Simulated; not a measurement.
# Layer-resolved density of states of K/W(110)

The density of states of K/W(110), projected onto the atoms of each layer (RPBE, 6 × 6 k-points in the plane). Symbols along the top name the layers, the dashed line is the Fermi level. The brightest or darkest 1 % of values share one colour.

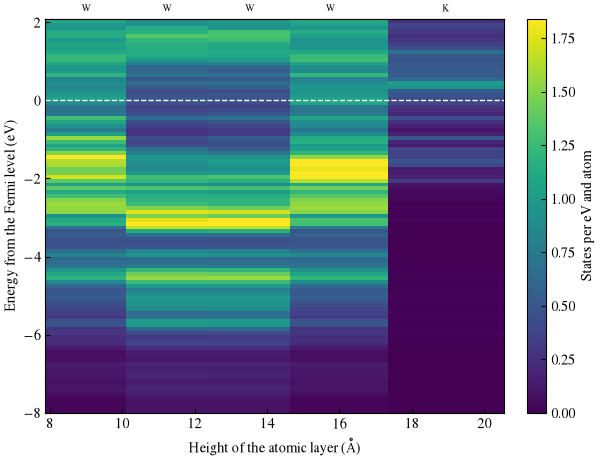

Within 1 eV of the Fermi level the W layers at 9.0 and 15.7 Å have the most states, 0.97 per eV and atom, and the K layer at 18.9 Å (one atom a cell, where full layers have four) the fewest, 0.44. There is one K atom to 28.2 Å² of surface. K sits on the upper face alone, on top of metal atoms; whether it would rather sit elsewhere isn't told here. The lower face is bare. Only some of the empty bands were computed, so the map stops below the last of them and may lack states near its top. Spin–orbit coupling is left out.

Measured cost: 11 min on 4 threads of Arm Neoverse N1, shared host (relaxation of atoms and DOS, RPBE, KW16, 17 atoms, k-mesh 6×6×1, cutoff 420 eV).
